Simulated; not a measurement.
Run report: RbCl, geometry relaxation

- system: RbCl
- method: wB97M-V/def2-TZVP, RKS, core potentials def2-TZVP

The geometry comes from this level: PBE0-D4/def2-TZVP. Figures and captions count atoms from 1; the log counts them from 0 in places.

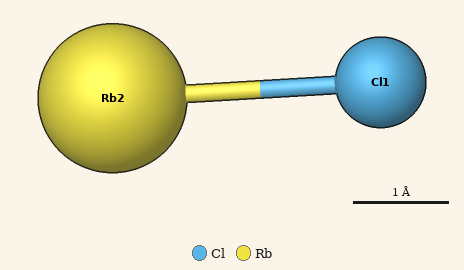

**Figure 1.** The input geometry (ball-and-stick view, seen at a tilt; atoms are numbered from 1 in the order of the input). Sticks mark near contacts.

### The input
```yaml
crystal:
  periodic: [false, false, false]
  atoms:
    - {symbol: Cl, position_ang: [0.000000, 0.000000, -0.064480]}
    - {symbol: Rb, position_ang: [-0.000000, -0.000000, 2.779300]}
basis:
  gaussian:
    orbitals: def2-TZVP
    fitting: {mean_field: x2c-jfit}
magnetization:
  spin_polarized: false
  initial_magnetization: 0
hamiltonian:
  xc: {name: wB97M-V}
relax:
  f_tol: 0.002
```

Machine: 1 thread of Arm Neoverse V1, 24 GiB of memory available, shared host.

Launch command:
```bash
dft run input.yaml --threads 1 --pin off --max-ram 3480MiB --events-out events.jsonl --progress --plain --runs-dir runs
```

### What the program printed
```
The last accepted step is kept in runs//last_step.txt (removed where the run ends without a failure and the disk answers)
Functional definition: wB97M-V
  name "wB97M-V"
  parameter omega = 0.3/bohr
  parameter cx = 0.15
  parameter cx01 = 1.007
  parameter cx10 = 0.259
  parameter css00 = 0.443
  parameter css04 = -1.437
  parameter css10 = -4.535
  parameter css20 = -3.390
  parameter css43 = 4.278
  parameter cos00 = 1.000
  parameter cos10 = 1.358
  parameter cos20 = 2.924
  parameter cos21 = -8.812
  parameter cos60 = -1.390
  parameter cos61 = 9.142
  parameter b = 6.0
  parameter c = 0.01
  gx(w, u) = 1 - cx + cx01*u + cx10*w
  gss(w, u) = css00 + css04*u^4 + css10*w + css20*w^2 + css43*w^4*u^3
  gos(w, u) = cos00 + cos10*w + (cos20 + cos21*u)*w^2 + (cos60 + cos61*u)*w^6
  exchange = spin_sum(e_x_unif_sr(omega)*gx(b97_w, b97_u_x)) + cx*exact_x_sr(omega) + exact_x_lr(omega)
  correlation = spin_sum(e_c_pw_mod_same_spin*gss(b97_w, b97_u_same))
      + integral(e_c_pw_mod_opposite_spin*gos(b97_w_opposite, b97_u_opposite)) + vv10(b, c)
172 factors; integrals over basis functions are off by at most 3.3e0 eV
172 factors; integrals over basis functions are off by at most 4.5e-2 eV
mean field evaluation 1: about -13175.0856 eV, gradient 2.2e1 eV
mean field evaluation 2: about -13176.0150 eV, gradient 1.8e1 eV
mean field evaluation 4: about -13176.6263 eV, gradient 2.0e-1 eV
mean field evaluation 8: about -13176.6273 eV, gradient 2.6e-3 eV
mean field -13176.62734224 eV, -484.2321233885 hartree, gradient 6.1e-5 eV, S^2 0.000000; 0 other end points of the search recorded, 0 dependent functions left out
the calculation of the forces begins
reference -13176.62743682 eV, -484.2321268645 hartree; 13, 13 occupied and 57, 57 virtual orbitals, 172 factors
relax step   1: F+E_penalty+E_count = -13176.62734224 eV  Δ(F+E_penalty+E_count) = +0.000e0 eV  max|allowed force component| = 5.731e-2 eV/Å  Δτ_max = 0.0000 Å  (23 SCF iters, accepted)
these checks for a lower state are left out or cut short: starts, cluster_reference, orbital_swaps, neighbouring_geometries, increment
172 factors; integrals over basis functions are off by at most 3.3e0 eV
172 factors; integrals over basis functions are off by at most 4.5e-2 eV
mean field evaluation 16: about -13176.6276 eV, gradient 8.1e-5 eV
mean field -13176.62764912 eV, -484.2321346660 hartree, gradient 8.5e-5 eV, S^2 0.000000; 0 other end points of the search recorded, 0 dependent functions left out
the calculation of the forces begins
reference -13176.62774388 eV, -484.2321381484 hartree; 13, 13 occupied and 57, 57 virtual orbitals, 172 factors
relax step   2: F+E_penalty+E_count = -13176.62764912 eV  Δ(F+E_penalty+E_count) = -3.069e-4 eV  max|allowed force component| = 1.608e-2 eV/Å  Δτ_max = 0.0042 Å  (21 SCF iters, accepted)
these checks for a lower state are left out or cut short: starts, cluster_reference, orbital_swaps, neighbouring_geometries, increment
172 factors; integrals over basis functions are off by at most 3.3e0 eV
172 factors; integrals over basis functions are off by at most 4.5e-2 eV
mean field -13176.62767591 eV, -484.2321356507 hartree, gradient 1.5e-5 eV, S^2 0.000000; 0 other end points of the search recorded, 0 dependent functions left out
the calculation of the forces begins
reference -13176.62777074 eV, -484.2321391357 hartree; 13, 13 occupied and 57, 57 virtual orbitals, 172 factors
relax step   3: F+E_penalty+E_count = -13176.62767591 eV  Δ(F+E_penalty+E_count) = -2.680e-5 eV  max|allowed force component| = 3.346e-4 eV/Å  Δτ_max = 0.0016 Å  (20 SCF iters, accepted)
172 factors; integrals over basis functions are off by at most 3.3e0 eV
172 factors; integrals over basis functions are off by at most 4.5e-2 eV
mean field evaluation 32: about -13176.6277 eV, gradient 1.5e-2 eV
```

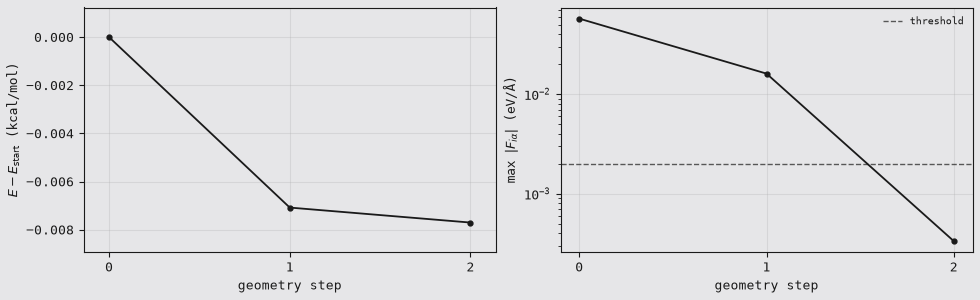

**Figure 2.** Progress of the relaxation, step by step (the first geometry is step 0 here and step 1 in the log). Over 2 geometry steps the energy falls by 0.01 kcal/mol. The largest force component goes from 0.057 to 0.00034 eV/Å. The largest moves after the best rigid fit, 0.006 Å, are those of Cl1 and Rb2. Largest moves by element: Rb 0.006 Å, Cl 0.006 Å. Among the contacts that change: Cl1–Rb2 2.844 → 2.855 Å. (Atoms are counted from 1 in the order of the input.)

```
mean field -13176.62767591 eV, -484.2321356507 hartree, gradient 1.5e-5 eV, S^2 0.000000; 1 other end points of the search recorded, 0 dependent functions left out
the calculation of the forces begins
reference -13176.62777074 eV, -484.2321391357 hartree; 13, 13 occupied and 57, 57 virtual orbitals, 172 factors
Total energy: -13176.62777074 eV, -484.2321391357 hartree
Atom 0 at     0.000000     0.000000    -0.070307 Å, force     0.000000    -0.000000    -0.000335 eV/Å
Atom 1 at    -0.000000    -0.000000     2.785127 Å, force    -0.000000    -0.000000     0.000335 eV/Å
Dipole moment:    -0.000000     0.000000     2.289271 e Å
```

### Trajectory as extended XYZ (Å, eV, eV/Å), 3 frames, from step=1 to step=3
```
2
Properties=species:S:1:pos:R:3:forces:R:3 step=1 energy=-13176.62734
Cl    0.0000    0.0000   -0.0645    0.0000   0.0000  -0.0573
Rb    0.0000    0.0000    2.7793    0.0000   0.0000   0.0573
2
Properties=species:S:1:pos:R:3:forces:R:3 step=2 energy=-13176.62765
Cl    0.0000    0.0000   -0.0687    0.0000   0.0000  -0.0161
Rb    0.0000    0.0000    2.7835    0.0000   0.0000   0.0161
2
Properties=species:S:1:pos:R:3:forces:R:3 step=3 energy=-13176.62768
Cl    0.0000    0.0000   -0.0703    0.0000   0.0000  -0.0003
Rb    0.0000    0.0000    2.7851    0.0000   0.0000   0.0003
```

### Summary

| quantity | value |
| --- | --- |
| outcome | converged |
| total energy | −484.232139 hartree |
| basis functions | 70 |
| largest force | 0.000 eV/Å |
| SCF solution under orbital rotations | stable |
| dipole moment | 11.00 D |
| wall time | 26 s |
| peak memory | 0.2 GiB |
